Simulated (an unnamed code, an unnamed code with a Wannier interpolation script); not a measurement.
**La2O3 (P-3m1): quasiparticle bands by Wannier interpolation**

G0W0 gives levels on a mesh alone; what do the bands of La2O3 (P-3m1) look like between the points?

Calculated with the unnamed code; LDA, Wannier functions and G0W0, plane waves, PAW.

### Step 1. The structure

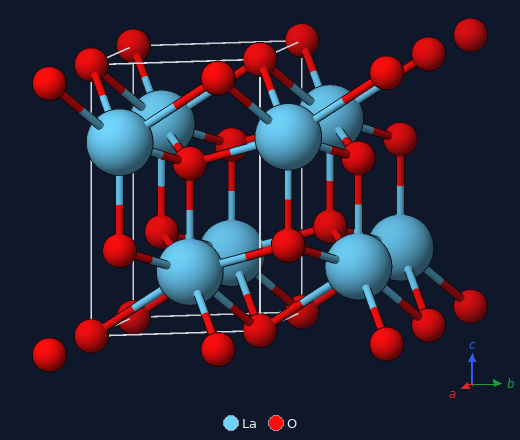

The starting structure, seen slightly off an axis (lanthanum blue, oxygen red). 2×2×1 cells are drawn. Bonds to atoms that aren't drawn are left out. Some periodic images of atoms are drawn too.

The cell and positions are those that the Materials Project relaxed with its own functionals (PBE, PBE+U or r2SCAN), kept fixed. At the settings of the band run the largest force is still 0.17 eV/Å. Spin-orbit coupling is left out unless a step names it. The default PAW set here is soft_2. Its files were made with PBE.

### Step 2. LDA bands

The cheap functional maps the bands first; the places of the edges decide which points the dearer methods must see.

This step: DFT, LDA, plane waves, PAW.

File input.yaml:

```yaml
crystal:
  lattice:
    - [3.930777878, 0.0, 0.0]
    - [-1.965388939, 3.404153499, 0.0]
    - [0.0, 0.0, 6.11195352]
  atoms:
    - { symbol: La, position: [0.66666667, 0.33333333, 0.75376432] }
    - { symbol: La, position: [0.33333333, 0.66666667, 0.24623568] }
    - { symbol: O, position: [0.66666667, 0.33333333, 0.35410935] }
    - { symbol: O, position: [0.33333333, 0.66666667, 0.64589065] }
    - { symbol: O, position: [0.0, 0.0, 0.0] }
kpoints:
  mp_grid: { grid: [6, 6, 4] }
  band_path:
    path:
      - [[0.0, 0.0, 0.0], [0.5, 0.0, 0.0], [0.33333333, 0.33333333, 0.0], [0.0, 0.0, 0.0], [0.0, 0.0, 0.5], [0.5, 0.0, 0.5], [0.33333333, 0.33333333, 0.5], [0.0, 0.0, 0.5]]
      - [[0.5, 0.0, 0.5], [0.5, 0.0, 0.0]]
      - [[0.33333333, 0.33333333, 0.5], [0.33333333, 0.33333333, 0.0]]
    npoints: 10
hamiltonian:
  xc: lda
scf:
  occupations: { method: fermi_dirac, width: 0.02 }
  n_extra_bands: 43
output:
  eigenvalues: true
  forces: true
  stress: true
  fatbands: true
  write_density: true
  write_potential: true
  elf: true
  volumetric_format: npy
```

The run is started by

```bash
> dft run input.yaml --threads 3 --pin off --max-ram 55296MiB --backend cuda --events-out ev --progress --plain --runs-dir out --devices 1 --max-vram 18GiB  # rebuilt from the run's record
```

Numbers of over 12 decimals in the logs are rounded to 6 here.

Output:

```text
La: projections on atomic orbitals take those of the free atom [Kr 4d10] 4f0 5s2 5p6 5d1 6s2, of charge +0.00 (hamiltonian.pseudopotentials.projection_atoms); the dataset's partial waves leave at most 1.9e-5 of an orbital's norm unspanned inside its sphere
scf.n_extra_bands = 43 over 20 filled bands (N_el = 40.0): the run solves 63 bands
GPUs: using 1 of 1 available (devices: 1).
Engine: dft, x86_64-unknown-linux-gnu
Pseudopotentials: kind: paw
Pseudopotential: La, paw, valence charge 11, recommended cutoff 420 eV (normal), La.paw
Pseudopotential: O, paw, valence charge 6, recommended cutoff 420 eV (normal), O.paw
Functional definition: SPW92
  exchange = slater_x
  correlation = pw_c
device memory: the entry about to start is reckoned to put 2.0 GiB on a device that reports 34.9 GiB free (of which the cap on the GPU budget leaves the run 18.0 GiB)
GPU FFT provider: cuFFT
GPU libraries: cuBLAS 13.8.2, cuFFT 12.4.0, cuSOLVER 12.3.4
Crystal: 5 atoms, lattice volume = 81.784 Å³
Basis set: ecut = 420 eV, 1641 PW (Γ)
Bands: 63, of which v1, the nominal top of the filled ones, is band 20 counted from 1 (19 counted from 0)
Symmetry: 12 space group operations
Space group: P-3m1 (ITA 164), of the structure as read, at distance tolerance 4.3e-5 Å
k-points: 24 of 144
Non-local potential: La, projectors of the file, l = 0: 3, l = 1: 2, l = 2: 2, l = 3: 3
Non-local potential: O, projectors of the file, l = 0: 2, l = 1: 2, l = 2: 1
PAW form: soft (Blöchl's): semilocal exchange-correlation on the pseudo side does not see the compensation charge
PAW frozen core: La, regenerated for the run's functional, and the local potential with it (the file was generated under x = pbe(κ = 0.804, μ = 0.219515), c = pbe(β = 0.066725))
PAW frozen core: O, regenerated for the run's functional, and the local potential with it (the file was generated under x = pbe(κ = 0.804, μ = 0.219515), c = pbe(β = 0.066725))
PAW one-centre angular grid: La, 590 points (default); XC on 64 Gauss nodes
PAW one-centre angular grid: O, 110 points (default); XC on 64 Gauss nodes
Initial density: superposition of atomic densities (neutral atoms: chi_scale 0, normalization atom), corrected by the library's trained network
Initial wavefunctions: pseudopotential atomic-orbital guess
GPU buffer pool allocated for 32805 grid points (all kernels)
GPU transforms: local potential and band sums: pruned to the plane-wave sphere, on 25×27×45
Functional: x = slater, c = lda
SCF iter   1: F=—  HF=-13827.929796 eV  |F-HF|=—  |Δ(HF+E_count)|=         —  Δρ=1.61e-2  dr2=2.13e-1  ethr=1.77e-3  ⟨swp⟩=5.0  Hψ=5872  notcnv=0  defer=429
preconditioner: auto → Resta (q_TF=auto, 2.422 Å⁻¹)  ε∞=2.6  [insulator: Δε(μ)=3.556 eV  Ē_g=19.521 eV  σ=0.020 eV  W_gap=1.00  n_scr=22 (ndim 8)  ℏωp=24.6 eV  f_vac=0.023  D(μ)=0.00/eV (n_scr^D=0)  ε∞_Penn≈2.6]
SCF iter   2: F=—  HF=-13827.899402 eV  |F-HF|=—  |Δ(HF+E_count)|=   3.04e-2  Δρ=9.74e-3  dr2=5.68e-2  ethr=5.32e-4  ⟨swp⟩=2.9  Hψ=2227  notcnv=0  defer=936
SCF iter   3: F=—  HF=-13827.886559 eV  |F-HF|=—  |Δ(HF+E_count)|=   1.28e-2  Δρ=2.12e-3  dr2=1.96e-3  ethr=1.42e-4  ⟨swp⟩=2.1  Hψ=904  notcnv=0  defer=936
SCF iter   4: F=—  HF=-13827.886367 eV  |F-HF|=—  |Δ(HF+E_count)|=   1.93e-4  Δρ=1.35e-3  dr2=1.46e-3  ethr=4.91e-6  ⟨swp⟩=2.1  Hψ=1049  notcnv=0  defer=936
SCF iter   5: F=—  HF=-13827.886086 eV  |F-HF|=—  |Δ(HF+E_count)|=   2.80e-4  Δρ=1.52e-4  dr2=1.76e-5  ethr=3.65e-6  ⟨swp⟩=2.0  Hψ=790  notcnv=0  defer=936
SCF iter   6: F=—  HF=-13827.886114 eV  |F-HF|=—  |Δ(HF+E_count)|=   2.77e-5  Δρ=5.94e-5  dr2=2.73e-6  ethr=4.41e-8  ⟨swp⟩=2.9  Hψ=1984  notcnv=0  defer=936
SCF iter   7: F=-13827.886114 eV  HF=-13827.886114 eV  |F-HF|=7.37e-9  |Δ(HF+E_count)|=   4.65e-8  Δρ=9.95e-6  dr2=6.24e-8  ethr=2.50e-10  ⟨swp⟩=18.5  Hψ=15538  notcnv=0
SCF 1 converged in 7 iterations: F = -13827.886114 eV  dr2 = 6.24e-8
[...]
device memory: the entry about to start is reckoned to put 5.7 GiB on a device that reports 34.9 GiB free (of which the cap on the GPU budget leaves the run 18.0 GiB)
NSCF: frozen V_eff on 93 k-points, pencils in batches of 32, up to order 280
SCF converged after 7 iterations
Free energy (F): -13827.886114 eV
Harris-Foulkes:  -13827.886114 eV  (|F-HF|=7.37e-9)
Internal energy: -13827.886114 eV  (E = F + TS)
E sigma→0 (E₀):  -13827.886114 eV
Fermi energy:    11.192633 eV
--- Per-component energies (eV) ---
  E_band       = -18.818419
  E_kinetic    = 907.397239
  E_local      = -1537.236613  (includes V_loc(G=0)·N_el)
  E_nonlocal   = 349.756732
  E_hartree    = 542.186573
  E_xc         = -496.557601
  E_vxc        = -577.548669  (∫ρ·V_xc dr)
  E_paw        = -10929.933510  (= ΣΔE_a)
  E_vpaw       = -245.564510  (= ΣTr[D̂ρ^β])
  E_aug_tail   = 0.007316  (compensation charges beyond the density's cutoff)
  E_ewald      = -2664.442448
  E_core_change = 0.936197  (= ΣΔE_core)
  E_smearing   = -0.000000  (= −TS)
  E_closure    = 0.000000  (closes the sum)
  Σ components = -13827.886114   (vs F -13827.886114, Δ=0.00e0)
--- Forces (eV/Å), atoms counted from 1 ---
  atom   1  La    -0.00000000    -0.00000000    -0.16995715
  atom   2  La     0.00000000     0.00000000     0.16995715
  atom   3  O      0.00000000     0.00000000     0.01618974
  atom   4  O      0.00000000    -0.00000000    -0.01618974
  atom   5  O      0.00000000     0.00000000     0.00000000
  max |Σ_I F_I| component: 3.64e-17 eV/Å
--- Stress (GPa, compression-positive) ---
       -6.527838      -0.000000      -0.000000
       -0.000000      -6.527838      -0.000000
       -0.000000       0.000000      -5.934924
  P = ⅓ Tr σ = -6.3302 GPa (-63.302 kbar)
--- Band table (eV; the first three rows and the last of 24) ---
  k-point 0: bands = [... 16 lower, 7.6129, 8.9237, 8.9237, 9.1941, 13.4488, 13.8237, 13.8237, 14.3511, ... 39 higher]
  k-point 1: bands = [... 16 lower, 7.9937, 8.8841, 8.9704, 8.9704, 13.6169, 13.8900, 13.8900, 14.3917, ... 39 higher]
  k-point 2: bands = [... 16 lower, 8.2891, 8.4905, 9.0235, 9.0235, 13.8736, 13.9505, 13.9505, 14.1694, ... 39 higher]
  k-point 23: bands = [... 16 lower, 8.7315, 9.0370, 9.0370, 9.1115, 13.4414, 14.0688, 14.1391, 14.1391, ... 39 higher]
```

It took 11 s on 1 × NVIDIA H100 80GB HBM3 (shared by 4 runs) with 3 threads of AMD EPYC 7R13 (Zen 3), shared host; peak memory 1 GiB.

This step gave:

| Quantity | Value |
| --- | --- |
| pressure | -6.330 GPa |
| filled bands | 20 |
| gap | 3.733 eV |
| valence top at | L |
| conduction bottom at | K |
| least direct gap | 3.824 eV |

The gap is indirect, with the least direct gap 0.09 eV higher. The pressure of -6 GPa says that this functional would shrink the cell; it is kept.

Electronic bands along the path, in eV, zero at the top of the highest nominally filled band:

```tsv
point	band 17	band 18	band 19	band 20	band 21	band 22	band 23	band 24
Γ	-1.70	-0.39	-0.39	-0.12	4.13	4.51	4.51	5.03
M	-0.73	-0.64	-0.42	-0.30	3.75	4.59	5.06	5.10
K	-0.84	-0.84	-0.81	-0.09	3.73	4.64	4.64	4.89
Γ	-1.70	-0.39	-0.39	-0.12	4.13	4.51	4.51	5.03
A	-1.03	-0.83	-0.29	-0.29	4.56	4.63	4.63	4.85
L	-0.96	-0.73	-0.36	0.00	4.30	4.49	4.94	5.09
H	-0.59	-0.28	-0.28	-0.21	4.12	4.75	4.82	4.82
A	-1.03	-0.83	-0.29	-0.29	4.56	4.63	4.63	4.85
jump to L	-0.96	-0.73	-0.36	0.00	4.30	4.49	4.94	5.09
M	-0.73	-0.64	-0.42	-0.30	3.75	4.59	5.06	5.10
jump to H	-0.59	-0.28	-0.28	-0.21	4.12	4.75	4.82	4.82
K	-0.84	-0.84	-0.81	-0.09	3.73	4.64	4.64	4.89
```

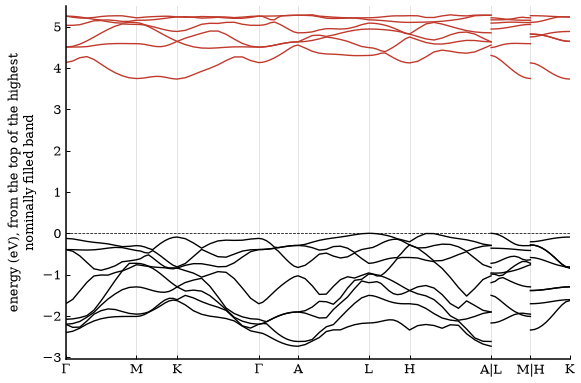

Electronic bands along the path; lines of filled and empty bands in two colours.

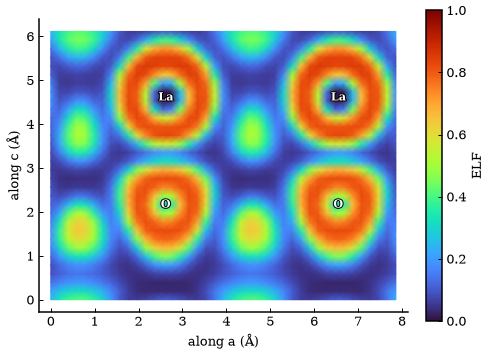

ELF in the ac plane at fractional y = 0.333, with atoms of La and O within 0.2 Å of it. It is the smooth field of the valence electrons, not physical close to the nuclei.

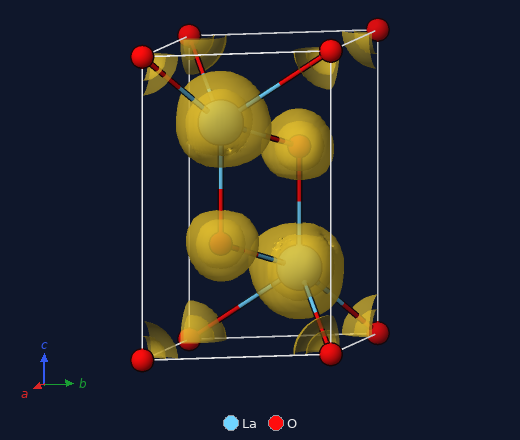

Surface of ELF = 0.8. Bonds to atoms that aren't drawn are left out.

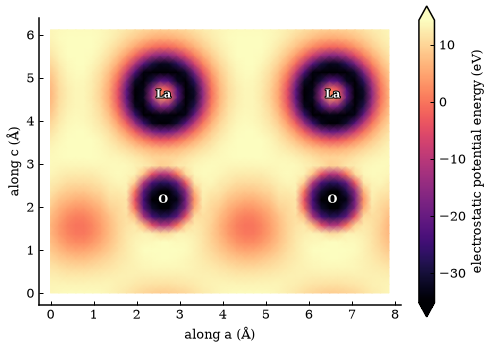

Electrostatic potential energy in the ac plane at fractional y = 0.333, with atoms of La and O within 0.2 Å of it. With pseudopotentials it is smooth inside the atoms' cores, unlike the true potential.

### Step 3. Wannier functions (La:4f O:2p) on 12×12×8

Localised functions give a small Hamiltonian that interpolates between mesh points at no cost.

This step: maximally localised Wannier functions, LDA, plane waves, PAW.

input.yaml, the sections that differ from step 2:

```yaml
kpoints:
  mp_grid: { grid: [6, 6, 4] }
scf:
  occupations: { method: fixed }
  n_extra_bands: 43
output:
  wannier:
    kmesh: [12, 12, 8]
    projections: [{ species: La, l: f, shell: 4 }, { species: O, l: p, shell: 2 }]
    minimise: true
    write_hr: true
    seedname: w
    conv_tol: 1.0e-07
    max_iter: 4000
    disentanglement:
      window: [6.12, 17.75]
      frozen_window: [6.12, 14.75]
      conv_tol: 1.0e-08
# crystal, hamiltonian: as in step 2
```

Output:

```text
[...]
GPUs: using 1 of 1 available (devices: 1).
[...]
GPU FFT provider: cuFFT
GPU libraries: cuBLAS 13.8.2, cuFFT 12.4.0, cuSOLVER 12.3.4
Crystal: 5 atoms, lattice volume = 81.784 Å³
Basis set: ecut = 420 eV, 1641 PW (Γ)
Bands: 63, of which v1, the nominal top of the filled ones, is band 20 counted from 1 (19 counted from 0)
Symmetry: 12 space group operations
[...]
k-points: 24 of 144
[...]
GPU buffer pool allocated for 32805 grid points (all kernels)
[...]
SCF iter   1: F=—  HF=-13827.930477 eV  |F-HF|=—  |Δ(HF+E_count)|=         —  Δρ=1.61e-2  dr2=2.12e-1  ethr=1.77e-3  ⟨swp⟩=4.0  Hψ=4750  notcnv=0  defer=921
[...]
SCF iter   7: F=-13827.886114 eV  HF=-13827.886114 eV  |F-HF|=1.46e-8  |Δ(HF+E_count)|=   2.78e-8  Δρ=7.79e-6  dr2=4.00e-8  ethr=2.50e-10  ⟨swp⟩=12.1  Hψ=11942  notcnv=0
SCF 1 converged in 7 iterations: F = -13827.886114 eV  dr2 = 4.00e-8
[...]
NSCF: frozen V_eff on 24 k-points, pencils in batches of 32, up to order 252
the band table was solved once the SCF had ended and its energy, with any forces and stress, was formed, with the checks that follow a solve (5677 applications of the Hamiltonian). They found nothing against the state; the energy, forces and stress were not computed again (output.eigenvalues in the input reference)
[...]
the Wannier pass solved 134 of the 1152 points of its mesh, and has the states at the others by symmetry: states obtained by the crystal's operations at points that were solved too leave a residual of 2.00e-13 eV (read by the count's bands and the next), within 1.11e-5 eV
SCF converged after 7 iterations
Free energy (F): -13827.886114 eV
[...]
Internal energy: -13827.886114 eV  (E = F + TS)
E sigma→0 (E₀):  -13827.886114 eV
Fermi energy:    9.317329 eV
[...]
--- Band table (eV; the first three rows and the last of 24) ---
  k-point 0: bands = [... 16 lower, 7.6129, 8.9238, 8.9238, 9.1941, 13.4488, 13.8237, 13.8237, 14.3511, ... 39 higher]
  k-point 1: bands = [... 16 lower, 7.9938, 8.8841, 8.9705, 8.9705, 13.6169, 13.8899, 13.8899, 14.3916, ... 39 higher]
  k-point 2: bands = [... 16 lower, 8.2891, 8.4905, 9.0235, 9.0235, 13.8736, 13.9504, 13.9504, 14.1694, ... 39 higher]
  k-point 23: bands = [... 16 lower, 8.7315, 9.0370, 9.0370, 9.1115, 13.4414, 14.0688, 14.1390, 14.1390, ... 39 higher]
Wannier search: line search 1 of at most 4000: gauge-dependent spread (as the search counts it) 8.7265032 Å², largest recent change 2.5e0 Å² and fall left 1.1e-2 Å² against conv_tol 1.0e-7 Å², 0 stops escaped
WARN: <dir> 492 periodic images of 492 elements of H(R) lie 4.88e-4 to 1.95e-3 Å beyond their element's nearest image, near the 9.77e-4 Å window within which an element is shared among its images; whether they share it moves the interpolated H(k) by 1.2e-3 eV (Frobenius norm, root mean square over the Brillouin zone); at the model's own mesh points H(k) does not change
```

It took 38 s on 1 × NVIDIA H100 80GB HBM3 (shared by 4 runs) with 3 threads; peak memory 1.8 GiB.

Numbers from this step:

```
gauge-invariant spread     : 42.00 Å²
diagonal spread            : 0.4523 Å²
off-diagonal spread        : 7.509 Å²
total spread               : 49.96 Å²
least projectability       : 0.07447
localisation steps         : 52
disentanglement steps      : 314
r.m.s. interpolation error : 7.50e-4 eV
r.m.s. error near the gap  : 8.19e-4 eV
```

Near the gap the model misses directly solved bands by 0.8 meV r.m.s. and by 10 meV at most in the window tested. This tests the starting bands, not the corrections carried with them.

Wannier functions, by row:

```tsv
function	x (Å)	y (Å)	z (Å)	spread (Å²)	nearest atom	distance (Å)
1	1.755	1.256	4.931	2.943	La1	0.405
2	2.176	1.256	4.931	2.943	La1	0.405
3	1.965	0.892	4.931	2.943	La1	0.405
4	1.758	1.015	4.492	2.675	La1	0.265
5	2.173	1.015	4.493	2.676	La1	0.265
6	1.966	1.135	4.608	1.115	La1	0.002
7	1.965	1.374	4.493	2.676	La1	0.265
8	-0.21	2.148	1.181	2.943	La2	0.405
9	0.21	2.148	1.181	2.943	La2	0.405
10	0	2.512	1.181	2.943	La2	0.405
11	0.207	2.389	1.62	2.675	La2	0.265
12	-0.207	2.389	1.619	2.676	La2	0.265
13	0	2.269	1.503	1.115	La2	0.002
14	0	2.03	1.619	2.676	La2	0.265
15	1.983	1.145	2.276	1.574	O3	0.114
16	1.91	1.209	2.113	1.627	O3	0.106
17	2.002	1.049	2.113	1.627	O3	0.106
18	-0.018	2.259	3.835	1.574	O4	0.114
19	0.056	2.195	3.999	1.627	O4	0.106
20	-0.037	2.355	3.999	1.627	O4	0.106
21	0	0	0	1.454	O5	0
22	0	0	0	1.454	O5	0
23	0	0	0	1.454	O5	0
```

Frozen up to 5.43 eV; above it the model need not follow the bands. The electronic bands at the labelled points (eV, zero at the valence-band top):

(Unchanged from step 2.)

The same for Kohn-Sham, solved directly:

(Unchanged from step 2.)

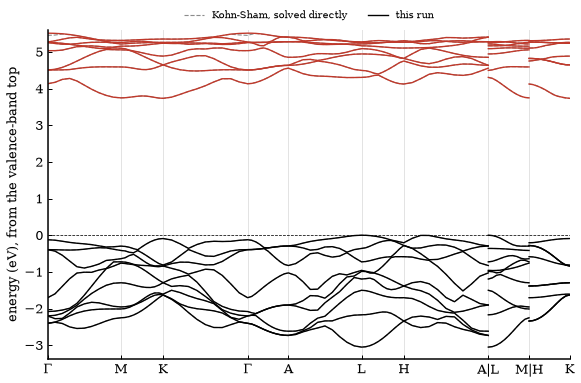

Electronic bands along the path; lines of filled and empty bands in two colours; dashed: Kohn-Sham, solved directly.

(Part 1 of 2 ends here.)

[Paths, hosts, dates, memory and timing lines, banners, echoed tables and standing remarks are left out of the program output.]

[Logs are printed without paths, hosts, clocks, repeated set-up lines and the standing remarks that a program may print on its own settings, such as how far it seeks lower states.]

[Runs of the session that timed out or met a known fault of the program may be left out.]

[Hosts, paths, dates, database ids (printed as entryN), source tags and the programs' standing remarks are cut or masked in the printed files.]
